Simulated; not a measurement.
Single-point calculation, with input and output: Pd2F

- system: Pd2F (Fd-3m, 6 atoms in the cell)
- method: DFT with PBE, PAW plane waves, no spin polarisation

The structure is a generated one, with these elements put on the sites of a known structure type; it need not be a known phase. It belongs to a series of runs on one base structure; here: semilocal partner.

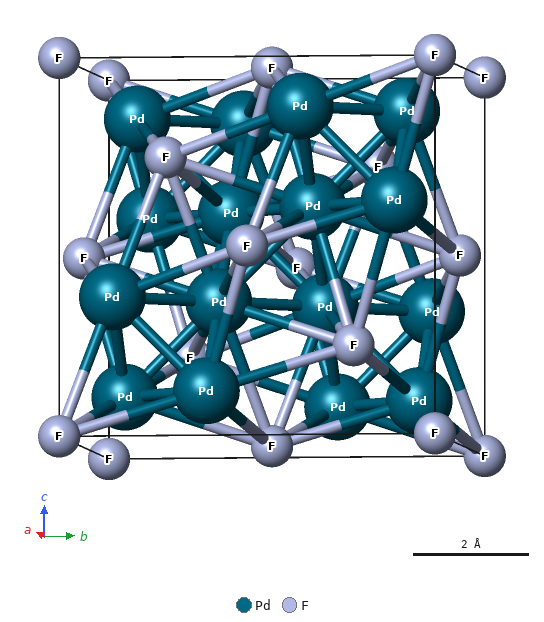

*The structure (ball-and-stick view of the cell 4 times as large as that of the calculation, set on its symmetry axes, seen at an oblique angle).*

The input:
```yaml
crystal:
  lattice:
    - [0.0, 3.299125, 3.299125]
    - [3.299125, 0.0, 3.299125]
    - [3.299125, 3.299125, 0.0]
  atoms:
    - { symbol: Pd, position: [0.625, 0.625, 0.625] }
    - { symbol: Pd, position: [0.125, 0.625, 0.625] }
    - { symbol: Pd, position: [0.625, 0.625, 0.125] }
    - { symbol: Pd, position: [0.625, 0.125, 0.625] }
    - { symbol: F, position: [0.0, 0.0, 0.0] }
    - { symbol: F, position: [0.25, 0.25, 0.25] }
  symmetry: { tolerance: 0.0003 }
kpoints:
  mp_grid: { grid: [9, 9, 9], shift: [0, 0, 0] }
  band_path:
    path:
      - [0.0, 0.0, 0.0]
      - [0.5, 0.0, 0.5]
      - [0.625, 0.25, 0.625]
      - [0.375, 0.375, 0.75]
      - [0.0, 0.0, 0.0]
      - [0.5, 0.5, 0.5]
      - [0.5, 0.25, 0.75]
      - [0.5, 0.0, 0.5]
    npoints: 8
magnetization:
  spin_polarized: false
scf:
  occupations: { method: fermi_dirac }
  lower_state_search: "off"
  max_iter: 200
hamiltonian:
  pseudopotentials: { kind: paw }
  xc: pbe
basis:
  ecutwfc: 420
  fft_grid_basis: typed
output:
  forces: true
  stress: true
  eigenvalues: true
  bader: true
  populations: true
  elf: true
  write_potential: true
  volumetric_format: npy
  dos:
    e_range: [-12, 8]
    de: 0.05
    projected: { site_lists: { F: [F], Pd: [Pd] } }
checkpoint:
  read: saved_state
```

Machine: 1 thread of an Arm (aarch64) CPU, shared host.

Output:
```
Warning: checkpoint.read: basis.xc_grid differs: saved 1, current 2 (points along each axis for each point of the dense box; where the key is left out runs that use forces, runs that use the stress, dielectric runs by a finite field, finite-displacement phonons, runs of phonons.displacement_patterns under a GGA or a meta-GGA, phonons by method: dfpt, dielectric runs by the response, runs on support functions, runs on PAW files under a meta-GGA or a hybrid on one, runs at kind: all_electron or under a hybrid on a GGA, runs under a text's formulas of a gradient, and runs on PAW files that evaluate rPW86 or Becke's exchange or LYP's correlation can take a finer level, which can go by the root key accuracy; a number is taken as typed: the saved number, typed, holds this deck to the state's level, where the deck is accepted there); the SCF iterates at this deck's level from the saved density; a trajectory continued from that state goes on on another energy surface; basis.xc_grid: 1, typed and accepted, keeps it on the saved one
Engine: dft, aarch64-unknown-linux-gnu
Pseudopotentials: kind: paw
Pseudopotential: Pd, paw, valence charge 18, recommended cutoff 420 eV (normal), Pd.paw
Pseudopotential: F, paw, valence charge 7, recommended cutoff 420 eV (normal), F.paw
Functional definition: PBE
  parameter kappa = 0.804
  parameter beta = 0.06672455060314922
  exchange = pbe_x(kappa = kappa, mu = beta*pi^2/3)
  correlation = pbe_c(beta = beta)
Crystal: 6 atoms, lattice volume = 71.817 Å³
Basis set: ecut = 420 eV, 1411 PW (Γ), exchange–correlation on 64×64×64 points (8 copies of the dense FFT grid, shifted against one another)
Bands: 52, of which v1, the nominal top of the filled ones, is band 43 counted from 1 (42 counted from 0)
Symmetry: 48 space group operations
Space group: Fd-3m (ITA 227), of the structure as read, at distance tolerance 1.2e-3 Å
k-points: 35 of 729
Non-local potential: Pd, projectors of the file, l = 0: 2, l = 1: 2, l = 2: 2, l = 3: 1
Non-local potential: F, projectors of the file, l = 0: 2, l = 1: 2, l = 2: 1
PAW form: soft (Blöchl's): semilocal exchange-correlation on the pseudo side does not see the compensation charge
PAW one-centre angular grid: Pd, 590 points (default); XC on 64 Gauss nodes
PAW one-centre angular grid: F, 110 points (default); XC on 64 Gauss nodes
Initial density: read from a saved state, or passed on in memory by an earlier SCF of this step, an earlier step, the calling program or the single point that the run made first
Initial wavefunctions: pseudopotential atomic-orbital guess
Functional: x = pbe(κ = 0.804, μ = 0.2195149727645171), c = pbe(β = 0.06672455060314922)
iter 1 solved again at ethr=2.86e-6 eV; its pass at ethr=3.10e-3 eV (dr2=2.46e-3 eV) is discarded
SCF iter   1: F=—  HF=-29496.837430 eV  |F-HF|=—  |Δ(HF+E_count)|=         —  Δρ=3.54e-3  dr2=2.46e-3  ethr=2.86e-6  ⟨swp⟩=2.3  Hψ=10307  notcnv=0
preconditioner: auto → Kerker (q_TF=auto, 2.811 Å⁻¹)  [metal: Δε(μ)=0.059 eV  Ē_g=11.175 eV  σ=0.100 eV  W_gap=0.15  n_scr=26 (ndim 8)  ℏωp=32.2 eV  f_vac=0.000  D(μ)=3.28/eV (n_scr^D=26)]
SCF iter   2: F=—  HF=-29496.840628 eV  |F-HF|=—  |Δ(HF+E_count)|=   3.20e-3  Δρ=1.81e-3  dr2=7.49e-4  ethr=2.86e-6  ⟨swp⟩=1.0  Hψ=1820  notcnv=0
SCF iter   3: F=—  HF=-29496.841892 eV  |F-HF|=—  |Δ(HF+E_count)|=   1.26e-3  Δρ=1.72e-4  dr2=4.37e-5  ethr=8.71e-7  ⟨swp⟩=2.5  Hψ=3141  notcnv=0
SCF iter   4: F=—  HF=-29496.841901 eV  |F-HF|=—  |Δ(HF+E_count)|=   9.07e-6  Δρ=6.49e-5  dr2=2.75e-6  ethr=5.08e-8  ⟨swp⟩=2.0  Hψ=2315  notcnv=0
SCF iter   5: F=—  HF=-29496.841901 eV  |F-HF|=—  |Δ(HF+E_count)|=   5.16e-7  Δρ=1.61e-5  dr2=2.68e-7  ethr=3.20e-9  ⟨swp⟩=2.3  Hψ=2845  notcnv=0
SCF iter   6: F=-29496.841901 eV  HF=-29496.841901 eV  |F-HF|=9.91e-9  |Δ(HF+E_count)|=   2.40e-8  Δρ=5.50e-6  dr2=1.55e-8  ethr=1.16e-10  ⟨swp⟩=9.2  Hψ=11541  notcnv=0
SCF 1 converged in 6 iterations: F = -29496.841901 eV  dr2 = 1.55e-8
  greatest PAW one-centre occupation: 1.000 electrons in one spin orbital (limit 2), on the Pd atom at site 3 (counted from 0), in its partial waves of l = 0
NSCF: frozen V_eff on 57 k-points
SCF converged after 6 iterations
Free energy (F): -29496.841901 eV
Harris-Foulkes:  -29496.841901 eV  (|F-HF|=9.91e-9)
Internal energy: -29496.721386 eV  (E = F + TS)
E sigma→0 (E₀):  -29496.781643 eV
Entropy (-TS):   -0.120516 eV (-20.086 meV/atom)
Fermi energy:    17.505986 eV
--- Per-component energies (eV) ---
  E_band       = -626.194412
  E_kinetic    = 2505.705967
  E_local      = -9188.961084  (includes V_loc(G=0)·N_el)
  E_nonlocal   = 1026.976900
  E_hartree    = 3777.178029
  E_xc         = -841.226921
  E_vxc        = -1060.516440  (∫ρ·V_xc dr)
  E_paw        = -15410.952648  (= ΣΔE_a)
  E_vpaw       = -1463.762665  (= ΣTr[D̂ρ^β])
  E_aug_tail   = 0.004736  (compensation charges beyond the density's cutoff)
  E_ewald      = -11365.446364
  E_smearing   = -0.120516  (= −TS)
  E_closure    = 0.000000  (closes the sum)
  Σ components = -29496.841901   (vs F -29496.841901, Δ=0.00e0)
--- Forces (eV/Å), atoms counted from 1 ---
  atom   1  Pd     0.00000000     0.00000000     0.00000000
  atom   2  Pd     0.00000000    -0.00000000     0.00000000
  atom   3  Pd     0.00000000     0.00000000     0.00000000
  atom   4  Pd     0.00000000     0.00000000     0.00000000
  atom   5  F     -0.00000000     0.00000000    -0.00000000
  atom   6  F     -0.00000000    -0.00000000     0.00000000
  max |Σ_I F_I| component: 6.94e-18 eV/Å
--- Stress (GPa, compression-positive) ---
       68.787854      -0.000000      -0.000000
       -0.000000      68.787854       0.000000
       -0.000000       0.000000      68.787854
  P = ⅓ Tr σ = 68.7879 GPa (687.879 kbar)
--- Band table (eV; the first three rows and the last of 35) ---
  k-point 0: bands = ["-67.0636", "-66.7618", "-66.7618", "-66.7618", "-34.3358", "-33.1660", "-33.1660", "-33.1660", "-32.6842", "-32.6842", "-32.2056", "-32.2056", "-32.2056", "-32.0613", "-32.0613", "-32.0613", "-4.8518", "-4.3697", "8.2240", "10.6949", "10.6949", "10.6949", "11.8457", "11.8457", "11.8457", "12.0649", "12.0649", "13.8737", "13.8737", "13.8737", "14.0347", "15.7347", "15.7347", "15.7347", "16.8266", "16.8266", "16.8266", "16.8644", "16.8644", "16.8644", "17.0716", "17.0716", "19.5935", "19.5935", "19.5935", "21.8898", "24.2474", "24.2474", "24.2474", "25.7321", "25.7321", "30.1669"]
  k-point 1: bands = ["-67.0570", "-66.7688", "-66.7619", "-66.7619", "-34.3019", "-33.1656", "-33.1520", "-33.1520", "-32.6768", "-32.6768", "-32.2455", "-32.2123", "-32.2123", "-32.0779", "-32.0779", "-32.0613", "-4.8381", "-4.3815", "8.3587", "10.7587", "10.7959", "10.7959", "11.8907", "11.9078", "11.9078", "12.1340", "12.1340", "13.3024", "13.8454", "13.8454", "14.7090", "15.6592", "15.6957", "15.6957", "16.5989", "16.7173", "16.7173", "16.8175", "16.8596", "16.8596", "17.0521", "17.0521", "19.1696", "19.1696", "19.5934", "21.6594", "23.9401", "24.5221", "24.5221", "25.8686", "25.8686", "30.2241"]
  k-point 2: bands = ["-67.0386", "-66.7880", "-66.7619", "-66.7619", "-34.2100", "-33.1641", "-33.1158", "-33.1158", "-32.6518", "-32.6518", "-32.3529", "-32.2420", "-32.2420", "-32.1142", "-32.1142", "-32.0612", "-4.8007", "-4.4135", "8.7196", "10.9300", "11.0682", "11.0682", "11.9290", "12.0150", "12.0150", "12.4068", "12.4068", "13.0194", "13.7767", "13.7767", "15.0720", "15.5581", "15.5581", "15.6673", "16.0216", "16.4105", "16.4105", "16.7943", "16.8546", "16.8546", "17.0567", "17.0567", "18.1850", "18.1850", "19.5932", "20.8384", "23.6030", "25.0916", "25.0916", "26.1848", "26.1848", "30.3889"]
  k-point 34: bands = ["-66.9344", "-66.8943", "-66.7622", "-66.7622", "-33.7021", "-33.5085", "-32.8990", "-32.8960", "-32.6337", "-32.5918", "-32.4990", "-32.4401", "-32.3133", "-32.2454", "-32.2019", "-32.1755", "-4.6264", "-4.5706", "10.8274", "11.5054", "11.8184", "12.0537", "12.1327", "12.1563", "12.6822", "12.7088", "13.3158", "13.3994", "13.5872", "13.7140", "14.0527", "14.3257", "14.8031", "15.2258", "15.4140", "15.4636", "15.6262", "15.7892", "16.6703", "16.8672", "16.9739", "17.0004", "17.0968", "17.4464", "18.5514", "19.0616", "22.1095", "22.9969", "27.9211", "28.0680", "29.1193", "29.8898"]
--- Löwdin populations: 6 sites ---
  site symbol       q [e]
     0     Pd     17.2353
     1     Pd     17.2353
     2     Pd     17.2353
     3     Pd     17.2353
     4      F      7.7096
     5      F      7.7096
  spilling = 0.019068 (of n_electrons = 86.000000)
--- Bader charges: 6 sites ---
  site symbol  charge [e]  shift [e]
     0     Pd      0.3086     0.0000
     1     Pd      0.3086     0.0000
     2     Pd      0.3086     0.0000
     3     Pd      0.3086     0.0000
     4      F     -0.6172     0.0000
     5      F     -0.6172     0.0000
  estimated error of the sums over rays = 1.7e-4 e
```

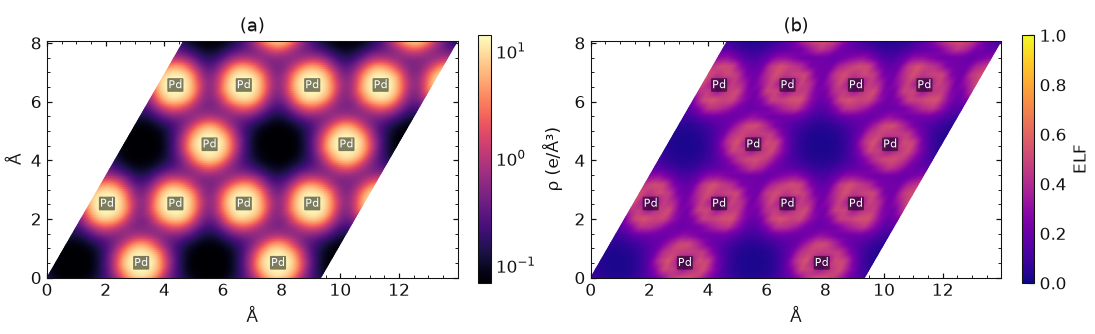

*(a) valence pseudo-density; (b) electron localisation function on the plane of lattice vectors 1 and 3 of the input at fractional height 0.625 along vector 2, 2 × 2 cells, interpolated from points about 0.3 Å apart.*

The plane passes within 0.2 Å of Pd sites. The density in this plane falls to 0.069 e/Å³ at its lowest. The fields are smooth PAW fields, not the true ones close to the nuclei.

Summary:

- outcome: converged
- space group (tolerance 0.01 Å): Fd-3m (227)
- electrons treated: 86
- free energy: −29496.8419 eV
- Fermi energy: 17.506 eV
- pressure: 68.79 GPa
- largest force (length of the vector): under 0.001 eV/Å
- wall time: 35 s
- peak memory: 0.46 GiB

Remarks:

The cell is under a pressure of 69 GPa at this level, so it is not at its equilibrium volume.
